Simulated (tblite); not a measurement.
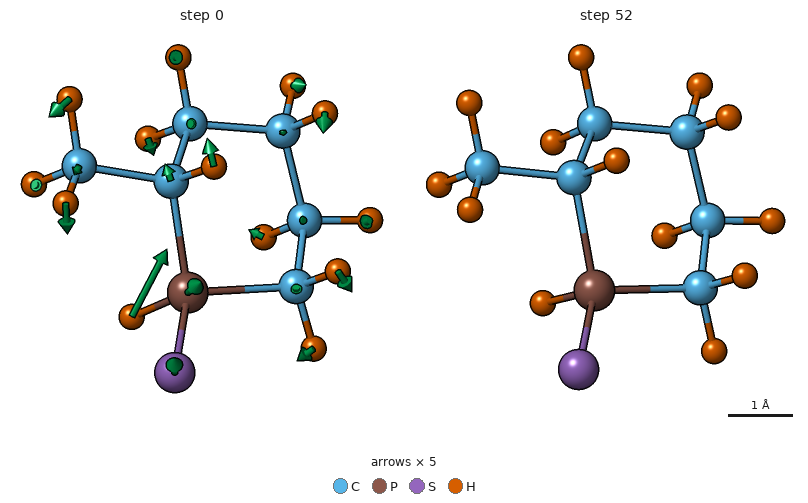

The structure of C$_{6}$H$_{13}$PS before (left) and after (right) a relaxation, at one scale. The green arrows give the displacements, magnified 5 times.

Style: ball-and-stick. Shown at a tilt.

Method: tblite 0.8.0, GFN2-xTB geometry optimisation, gas phase. 

Describe what moved and what it gained.

An H atom moves most after the best rigid fit: 0.25 Å. By element the largest moves are H 0.25 Å, P 0.12 Å, S 0.10 Å, C 0.06 Å. Among the contacts that change: P–S 1.950 → 1.930 Å, C–C 1.543 → 1.524 Å, C–H 1.075 → 1.093 Å, H–P 1.419 → 1.404 Å. Bond angles that change, for instance: C–P–H 110.6° → 101.0°, C–P–H 110.5° → 101.6°, S–P–H 108.2° → 115.9°. After 52 geometry steps the energy has fallen by 4.52 kcal/mol. The run took 0.33 s on 1 thread of Arm Neoverse V2, on a shared host.
